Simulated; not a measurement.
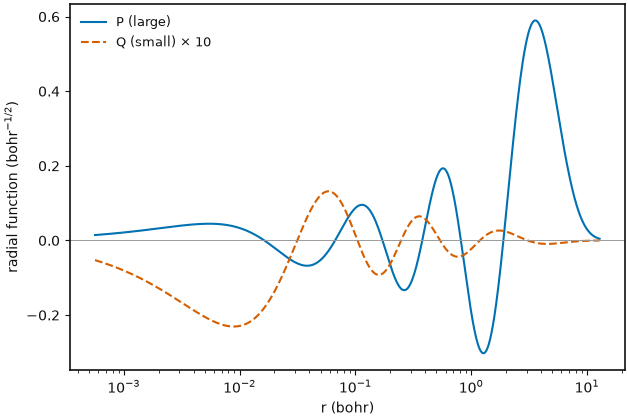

Ac⁺ (Z = 89, 88 electrons) in the configuration [Rn] 7s2. Computed with the in-house radial solver: Dirac Kohn-Sham, exchange-only PBE, spin-unpolarised, spherical densities, finite nucleus.

```
Z 89
configuration [Rn] 7s2 6d0 7p0
relativity Dirac
functional pbe,
spin unpolarised
j_filling energy
nucleus finite rms 5.6697 fm
c 137.035999084
```

The run was one of a batch (task.json lists them), launched with:
```bash
python run_ks.py task.json out
```

The plot shows the large and small radial components of the 7s1/2 spinor.

Read the plot.

The spinor has κ = −1: the large component has l = 0 and 6 radial nodes (r = 0.0163, 0.0667, 0.171, 0.378, 0.814 and 1.89 bohr), the small one has l = 1. The small component carries 0.0040 % of the norm; ⟨r⟩ = 4.02 bohr and the eigenvalue is −8.54 eV.

Time and hardware: the run behind this took 0.17 s of wall time on one thread of AMD EPYC 7R43. The host was shared with other jobs, which can slow a run.
